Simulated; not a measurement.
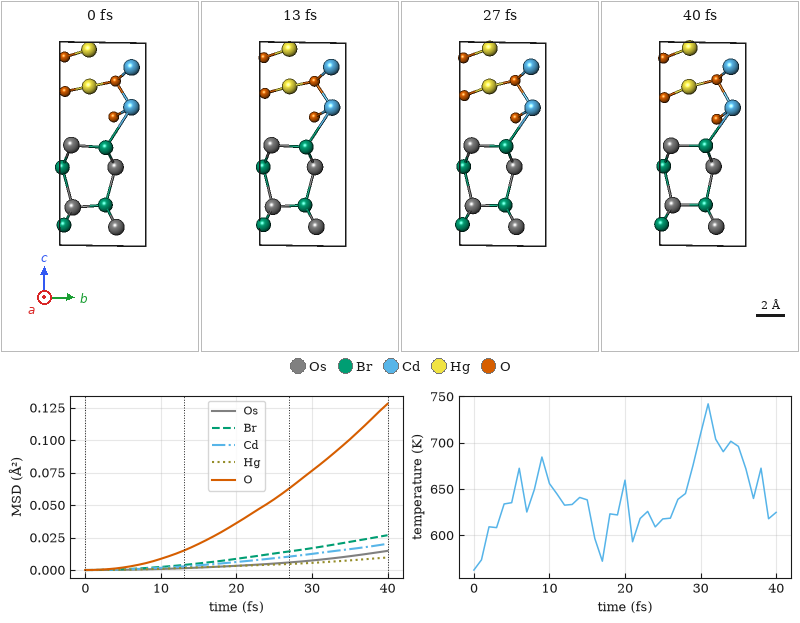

Molecular dynamics of an interface cell of composition CdHgOs2Br2O2 (16 atoms in the cell), 40 fs long. Frames and the history of the run. Style: ball-and-stick. Shown: the simulation cell, along the a axis. Bonds to atoms that aren't drawn are left out.

These are results of DFT, PAW plane waves, PBE, not measurements. Set-up: plane-wave cutoff 420 eV; k-point mesh 4 × 3 × 1; Fermi-Dirac smearing 0.05 eV; Langevin thermostat (NVT); set temperature 600 K; time step 1 fs.

> Describe the run.

In the second half of the run the atoms are, in the root-mean-square, this far from where they began (common drift taken out): O 0.28 Å, Br 0.13 Å, Cd 0.11 Å, Os 0.09 Å, Hg 0.08 Å. The run lasts only 40 fs, too short to tell vibration from diffusion. The mean temperature in the second half is 656 K (standard deviation 40 K). The potential energy is still drifting at the end, so the run hasn't reached equilibrium. The potential energy in the second half lies on average 33.8 meV per atom below the first frame.

Limits of the set-up: the k-point mesh is coarse for a cell with partly filled bands.

Time and hardware: the run behind this (16 atoms in its input) took 5.8 min on 2 threads (processor not recorded). Command: `dft run input.yaml --threads 2 --pin off --max-ram 2560MiB --backend cpu --events-out ev --progress --plain --runs-dir out`. The program was a development build.
